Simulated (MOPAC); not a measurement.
# PM6-D3H4X (COSMO methanol) run of C2H6FGa (SMILES FC[CH2][GaH2])

Aim: the adiabatic singlet–triplet gap of C2H6FGa at PM6-D3H4X (COSMO methanol), from 2 runs. 

Program for the calculation: MOPAC 23.2.5.

10 further runs of the same task are left out: 5 that didn't finish, 5 set aside as unsound or not needed.

## Step 1: The molecule

The species is C2H6FGa (10 atoms), meant as a singlet with charge 0. As SMILES, `FC[CH2][GaH2]`. Geometry: a GFN2-xTB relaxation, a rough one for these elements and not checked as a minimum. This is one conformer, not always the lowest. The run starts from this shape.

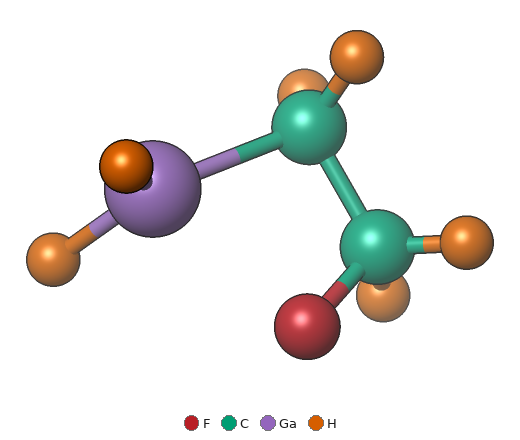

Viewed from a chosen angle; fluorine red, carbon teal, gallium purple, hydrogen orange.

## Step 2: A structure relaxation at PM6-D3H4X (COSMO methanol)

The input, mol.xyz:

```xyz
10
C2H6FGa charge 0
F     -1.363100     0.657570    -0.109850
C     -0.842190    -0.604210    -0.575680
C      0.560820    -0.738630    -0.009540
Ga     0.704910     1.192310     0.678920
H     -1.561340    -1.345010    -0.222170
H     -0.873990    -0.525230    -1.663090
H      0.581200    -1.495630     0.781060
H      1.252230    -1.068510    -0.788510
H      0.441620     1.553540     2.175550
H      1.099830     2.373800    -0.266710
```

The input, c2h6fga.mop:

```
PM6-D3H4X CYCLES=200 EPS=32.6 AUX(PRECISION=6) T=10M THREADS=1
C2H6FGa charge 0

F    0.000000  1    0.000000  1    0.000000  1     0   0   0
C    1.442371  1    0.000000  1    0.000000  1     1   0   0
C    1.518888  1  106.896042  1    0.000000  1     2   1   0
Ga   2.055059  1   96.112449  1  349.605517  1     3   2   1
H    1.091298  1  104.549879  1  122.741669  1     2   1   3
H    1.090738  1  104.365291  1  239.025622  1     2   1   3
H    1.094766  1  110.338421  1  108.008734  1     3   2   1
H    1.092549  1  110.214102  1  226.107130  1     3   2   1
H    1.561957  1  121.767723  1   98.497401  1     4   3   2
H    1.564000  1  121.665156  1  277.801194  1     4   3   2
```

On the command line:

```bash
obabel mol.xyz -omopin -xk "PM6-D3H4X CYCLES=200 EPS=32.6 AUX(PRECISION=6) T=10M THREADS=1" -O c2h6fga.mop
mopac c2h6fga.mop
```

c2h6fga.out:

```text
MOPAC v23.2.5
PM6-D3H4X CALCULATION RESULTS
[...]
           Empirical Formula: C2 H6 F Ga  =    10 atoms
      MOLECULAR POINT GROUP   :   C1
[...]
 CYCLE:     1 TIME:   0.055 TIME LEFT: 10.00M  GRAD.:    73.054 HEAT: -42.26592
[...]
 CYCLE:    37 TIME:   0.008 TIME LEFT:  9.99M  GRAD.:     0.596 HEAT: -49.01765
[...]
     SCF FIELD WAS ACHIEVED
[...]
          FINAL HEAT OF FORMATION =        -49.01763 KCAL/MOL =    -205.08976 KJ/MOL
          VAN DER WAALS AREA      =        109.52 SQUARE ANGSTROMS
          DIELECTRIC ENERGY       =         -0.12985 EV
          COSMO AREA              =        109.52 SQUARE ANGSTROMS
          COSMO VOLUME            =         95.32 CUBIC ANGSTROMS
          GRADIENT NORM           =          0.59599          =       0.18847 PER ATOM
          IONIZATION POTENTIAL    =         10.993264 EV
          HOMO LUMO ENERGIES (EV) =        -10.993 -0.264
          NO. OF FILLED LEVELS    =         12
          MOLECULAR WEIGHT        =        118.8028         POINT GROUP:  Cs
[...]
                             CARTESIAN COORDINATES
   1    F        0.155363772     0.167489583     0.667094652
   2    C        1.569151368     0.167489583     0.667094652
   3    C        1.928864909     1.640947601     0.667094652
   4   Ga        0.062846025     2.341788277     0.664143549
   5    H        1.865651942    -0.383307300     1.590601295
   6    H        1.865592386    -0.382156650    -0.257608941
   7    H        2.506542260     1.938041144     1.572354886
   8    H        2.508176251     1.940220942    -0.236430579
   9    H       -0.559840133     2.614780010     1.990268389
  10    H       -0.545476314     2.606899143    -0.670742716
           Empirical Formula: C2 H6 F Ga  =    10 atoms
[...]
              NET ATOMIC CHARGES AND DIPOLE CONTRIBUTIONS
  ATOM NO.   TYPE          CHARGE      No. of ELECS.   s-Pop       p-Pop
    1          F          -0.233807        7.2338     1.96689     5.26691
    2          C           0.004309        3.9957     1.13530     2.86039
    3          C          -0.404023        4.4040     1.09929     3.30474
    4         Ga          -0.278428        3.2784     1.30792     1.97051
    5          H           0.149449        0.8506     0.85055
    6          H           0.148374        0.8516     0.85163
    7          H           0.167011        0.8330     0.83299
    8          H           0.167929        0.8321     0.83207
    9          H           0.139884        0.8601     0.86012
   10          H           0.139302        0.8607     0.86070
 DIPOLE           X         Y         Z       TOTAL
 POINT-CHG.     1.992    -0.428    -0.001     2.038
 HYBRID         0.029    -0.285     0.001     0.286
 SUM            2.022    -0.712    -0.000     2.144
[...]
 * JOB ENDED NORMALLY *
[...]
```

Run time: 0.96 s. Hardware: 1 thread of Intel Xeon Platinum 8488C (Sapphire Rapids), shared host.

Step by step:

| step | energy from the first frame kept (eV) |
| --- | --- |
| 0 | 0.0000 |
| 2 | -0.2341 |
| 4 | -0.2532 |
| 6 | -0.2586 |
| 8 | -0.2635 |
| 10 | -0.2679 |
| 12 | -0.2738 |
| 14 | -0.2775 |
| 16 | -0.2816 |
| 18 | -0.2847 |
| 20 | -0.2898 |
| 22 | -0.2904 |
| 24 | -0.2921 |
| 26 | -0.2920 |
| 28 | -0.2922 |
| 30 | -0.2921 |
| 32 | -0.2923 |
| 34 | -0.2924 |
| 36 | -0.2928 |

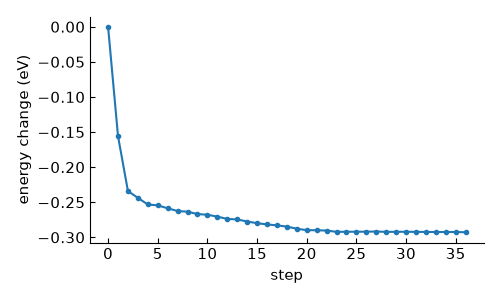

Energy along the run.

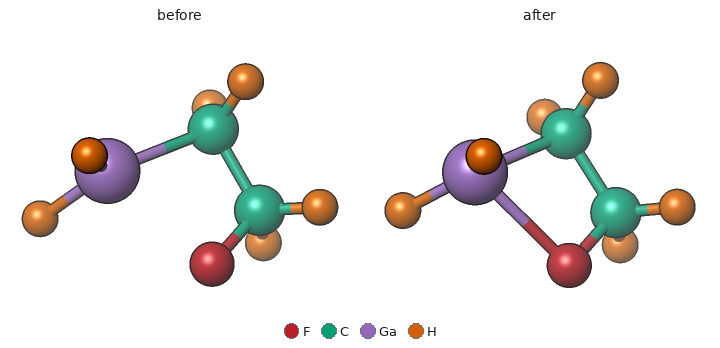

Before and after, at one scale.

After the run. Bond lengths: F1–C2 1.414 Å, C2–C3 1.517 Å, C3–Ga4 1.993 Å, C2–H5 1.115 Å, C2–H6 1.116 Å, C3–H7 1.114 Å, C3–H8 1.114 Å, Ga4–H9 1.490 Å, Ga4–H10 1.491 Å. Some angles: F1–C2–C3 103.7°, C2–C3–Ga4 96.9°, F1–C2–H5 105.4°, F1–C2–H6 105.4°, C3–C2–H5 114.6°, C3–C2–H6 114.6°, C2–C3–H7 112.5°, C2–C3–H8 112.6°, Ga4–C3–H7 113.1°, Ga4–C3–H8 113.0°.

## Step 3: The triplet

Changes to mol.xyz since step 2:

```diff
@@ -1,3 +1,3 @@
 10
-C2H6FGa charge 0
+C2H6FGa, PM6-D3H4X
 F     -1.363100     0.657570    -0.109850
```

The input, mol.mop:

```
PM6-D3H4X TRIPLET CYCLES=200 UHF EPS=32.6 AUX(PRECISION=6) THREADS=1
C2H6FGa, PM6-D3H4X

F    0.000000  1    0.000000  1    0.000000  1     0   0   0
C    1.442371  1    0.000000  1    0.000000  1     1   0   0
C    1.518888  1  106.896042  1    0.000000  1     2   1   0
Ga   2.055059  1   96.112449  1  349.605517  1     3   2   1
H    1.091298  1  104.549879  1  122.741669  1     2   1   3
H    1.090738  1  104.365291  1  239.025622  1     2   1   3
H    1.094766  1  110.338421  1  108.008734  1     3   2   1
H    1.092549  1  110.214102  1  226.107130  1     3   2   1
H    1.561957  1  121.767723  1   98.497401  1     4   3   2
H    1.564000  1  121.665156  1  277.801194  1     4   3   2
```

On the command line:

```bash
obabel mol.xyz -omopin -xk "PM6-D3H4X TRIPLET CYCLES=200 UHF EPS=32.6 AUX(PRECISION=6) THREADS=1" -O mol.mop
mopac mol.mop
```

mol.out (excerpt; [...] marks lines left out):

```text
MOPAC v23.2.5
PM6-D3H4X CALCULATION RESULTS
[...]
           Empirical Formula: C2 H6 F Ga  =    10 atoms
      MOLECULAR POINT GROUP   :   C1
[...]
 CYCLE:     1 TIME:   0.023 TIME LEFT:  2.00D  GRAD.:    93.512 HEAT:  50.71565
[...]
 CYCLE:    61 TIME:   0.031 TIME LEFT:  2.00D  GRAD.:     0.817 HEAT:  14.58834
[...]
     SCF FIELD WAS ACHIEVED
[...]
          FINAL HEAT OF FORMATION =         14.58834 KCAL/MOL =      61.03761 KJ/MOL
          VAN DER WAALS AREA      =        117.72 SQUARE ANGSTROMS
          DIELECTRIC ENERGY       =         -0.34776 EV
          COSMO AREA              =        117.72 SQUARE ANGSTROMS
          COSMO VOLUME            =        105.60 CUBIC ANGSTROMS
          GRADIENT NORM           =          0.81699          =       0.25836 PER ATOM
          IONIZATION POTENTIAL    =          8.487495 EV
          ALPHA SOMO LUMO (EV)    =         -8.487  0.029
          BETA  SOMO LUMO (EV)    =        -12.594 -2.057
          NO. OF ALPHA ELECTRONS  =         13
          NO. OF BETA  ELECTRONS  =         11
          MOLECULAR WEIGHT        =        118.8028         POINT GROUP:  C1
[...]
                             CARTESIAN COORDINATES
   1    F       -0.503709943    -0.496511641    -3.272791092
[...]
              NET ATOMIC CHARGES AND DIPOLE CONTRIBUTIONS
  ATOM NO.   TYPE          CHARGE      No. of ELECS.   s-Pop       p-Pop
    1          F          -0.213163        7.2132     1.97265     5.24051
    2          C          -0.087756        4.0878     1.12596     2.96179
    3          C          -0.247099        4.2471     1.16117     3.08593
    4         Ga          -0.555123        3.5551     1.42898     2.12614
    5          H           0.188096        0.8119     0.81190
    6          H           0.180827        0.8192     0.81917
    7          H           0.214472        0.7855     0.78553
    8          H           0.187467        0.8125     0.81253
    9          H           0.166802        0.8332     0.83320
   10          H           0.165479        0.8345     0.83452
 DIPOLE           X         Y         Z       TOTAL
 POINT-CHG.     3.163    -2.399     1.854     4.382
 HYBRID        -0.106    -0.324     0.232     0.413
 SUM            3.057    -2.723     2.087     4.595
[...]
                    (S**2)  =    2.004212
[...]
 * JOB ENDED NORMALLY *
[...]
```

Run time: 1.7 s. Hardware: 1 thread of Intel Xeon Platinum 8488C (Sapphire Rapids), shared host.

Steps, from the record of the run:

| step | energy from the first frame kept (eV) |
| --- | --- |
| 0 | 0.0000 |
| 3 | -0.9810 |
| 6 | -1.0624 |
| 9 | -1.1777 |
| 12 | -1.2973 |
| 15 | -1.3165 |
| 18 | -1.3491 |
| 21 | -1.3936 |
| 24 | -1.4678 |
| 27 | -1.5350 |
| 30 | -1.5526 |
| 33 | -1.5561 |
| 36 | -1.5597 |
| 39 | -1.5626 |
| 42 | -1.5632 |
| 45 | -1.5653 |
| 48 | -1.5653 |
| 51 | -1.5653 |
| 54 | -1.5654 |
| 57 | -1.5659 |
| 60 | -1.5666 |

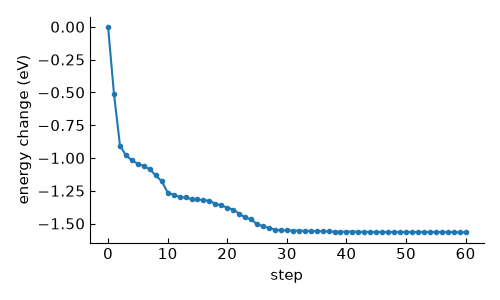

Energy along the run.

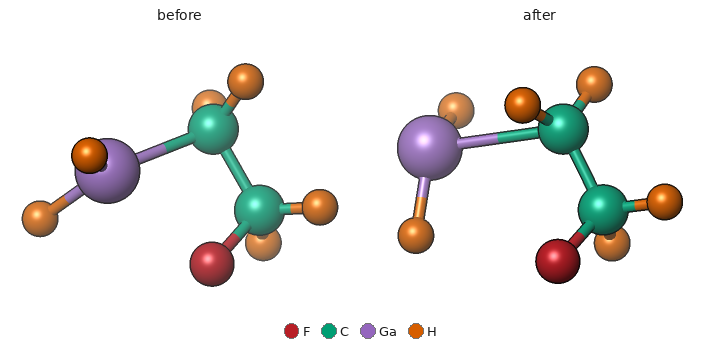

Before and after, at one scale.

After the run. Bond lengths: F1–C2 1.378 Å, C2–C3 1.472 Å, C3–Ga4 2.370 Å, C2–H5 1.131 Å, C2–H6 1.122 Å, C3–H7 1.116 Å, C3–H8 1.098 Å, Ga4–H9 1.492 Å, Ga4–H10 1.490 Å. Some angles: F1–C2–C3 111.1°, C2–C3–Ga4 109.0°, F1–C2–H5 105.8°, F1–C2–H6 106.5°, C3–C2–H5 109.4°, C3–C2–H6 113.9°, C2–C3–H7 120.1°, C2–C3–H8 116.2°, Ga4–C3–H7 77.5°, Ga4–C3–H8 106.2°.

## Step 4: Results

At PM6-D3H4X (COSMO methanol):

| quantity | value |
| --- | --- |
| singlet: dipole moment | 2.14 D |
| singlet: HOMO energy | -10.99 eV |
| singlet: LUMO energy | -0.26 eV |
| singlet: HOMO–LUMO gap | 10.73 eV |
| singlet: heat of formation | -49.0 kcal/mol |
| triplet: dipole moment | 4.60 D |
| triplet: HOMO energy (over α and β) | -8.49 eV |
| triplet: LUMO energy (over α and β) | -2.06 eV |
| triplet: heat of formation | 14.6 kcal/mol |
| triplet: ⟨S²⟩ | 2.004 |
| adiabatic energy of the triplet above the singlet (no zero-point term) | 2.758 eV |

In words: The adiabatic energy of the triplet above the singlet (no zero-point term) is 2.76 eV (266 kJ/mol). The optimisation (singlet) took 36 steps and changed the energy by -0.293 eV. The optimisation (triplet) took 60 steps and changed the energy by -1.567 eV.
